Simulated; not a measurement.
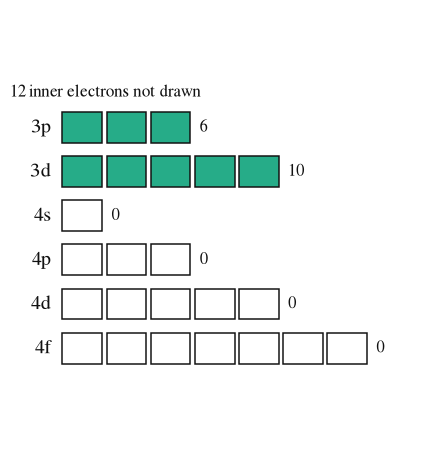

Fig. 1: The outer shells as the input fills them: a box for each of the 2l + 1 orbitals, shaded by the share of the shell that is filled, with the electron count at the right.

# Atomic calculation for Cu⁺

The Cu⁺ ion in the configuration [Ar] 3d10. Computed at this level: scalar-relativistic Kohn-Sham, PBE, spin-polarised, spherical densities, finite nucleus (the in-house radial solver).

**The input**
```
Z 29
configuration [Ar] 3d10 4s0 4p0 4d0 4f0
relativity scalar-relativistic
functional pbe,pbe
spin polarised
nucleus finite rms 3.8823 fm
c 137.035999084
```

Energies in input and log are in hartree, lengths in bohr (the nuclear radius in fm).

**Log**
```
1s      1   1.0000        -325.58875093
2s      1   1.0000         -39.35260842
2p      1   3.0000         -34.00681267
3s      1   1.0000          -4.53196153
3p      1   3.0000          -2.96913314
3d      1   5.0000          -0.50194318
4s      1   0.0000          -0.43702586
4p      1   0.0000          -0.24067812
4d      1   0.0000          -0.07309057
4f      1   0.0000          -0.03231399
1s      2   1.0000        -325.58875093
2s      2   1.0000         -39.35260842
2p      2   3.0000         -34.00681267
3s      2   1.0000          -4.53196153
3p      2   3.0000          -2.96913314
3d      2   5.0000          -0.50194318
4s      2   0.0000          -0.43702586
4p      2   0.0000          -0.24067812
4d      2   0.0000          -0.07309057
4f      2   0.0000          -0.03231399
Etot -1654.5423924606234
Ekin 1679.1480278006725
Encl -3975.200810763049
Eh 708.8911061945388
Exc -67.38071569278563
err 2.2045015536971356e-10
it 18
```

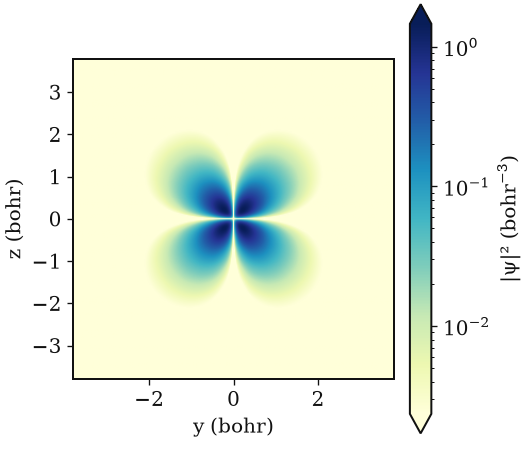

Fig. 2: The 3d(yz) orbital. In the yz plane through the nucleus, the colour gives |ψ|² on a logarithmic scale. The radial function comes from the spherical calculation and is multiplied by a real spherical harmonic; the overall sign is chosen so that the largest lobe of P(r) is positive; at the scalar-relativistic level it is the large component. It has the nodal planes xy and xz and no radial node. The maximum of P² lies at 0.604 bohr, ⟨r⟩ = 1.01 bohr, 90 % of the charge lies within 1.83 bohr, and the eigenvalue is −13.7 eV, with 10 electrons in the shell.

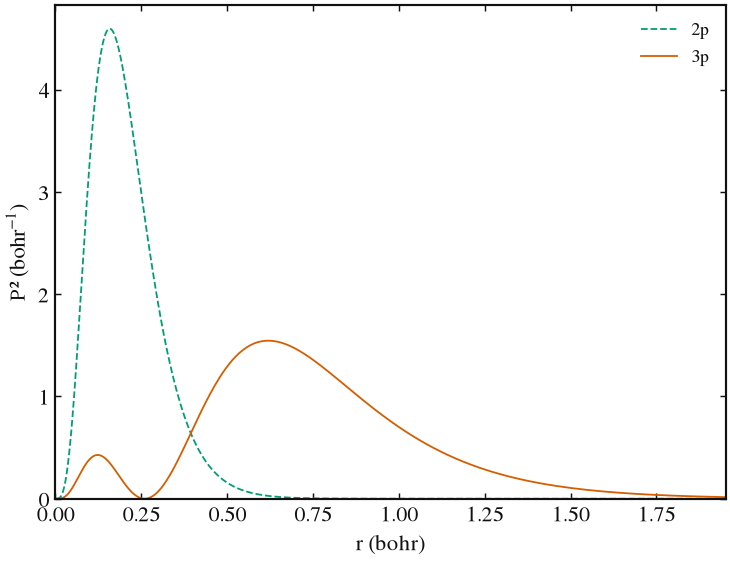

Fig. 3: The radial probability densities P² of 3p and 2p. 2p: outer maximum at 0.158 bohr, ⟨r⟩ = 0.206 bohr, 0 nodes, eigenvalue −925.4 eV; 3p: outer maximum at 0.620 bohr, ⟨r⟩ = 0.751 bohr, 1 node, eigenvalue −80.8 eV.

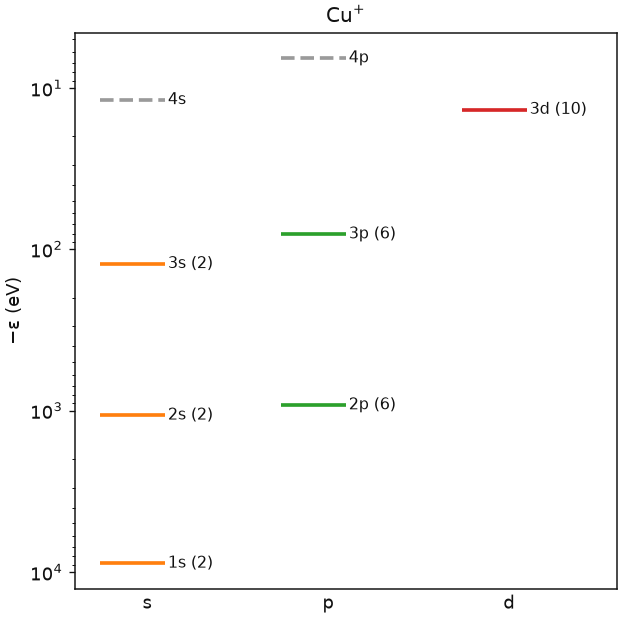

Fig. 4: The occupied levels and a few empty ones, on a logarithmic scale of binding energy, are drawn by angular momentum (occupations in brackets, empty levels dashed). The highest occupied level is 3d at −13.7 eV. The highest 5 occupied levels, from the top down, are 3d (−13.7 eV), 3p (−80.8 eV), 3s (−123.3 eV), 2p (−925.4 eV), 2s (−1071 eV). The lowest empty level drawn is 4s at −11.9 eV.

**Results in brief**

```
                       quantity                      value
                        outcome                  converged
                   total energy         −1654.5424 hartree
                 kinetic energy          1679.1480 hartree
        electron–nucleus energy         −3975.2008 hartree
                 Hartree energy         708.891106 hartree
    exchange–correlation energy         −67.380716 hartree
radius at density 0.001 e/bohr³                  3.32 bohr
                 SCF iterations                         18
                       hardware  1 CPU thread, shared host
                      wall time                      2.4 s
```
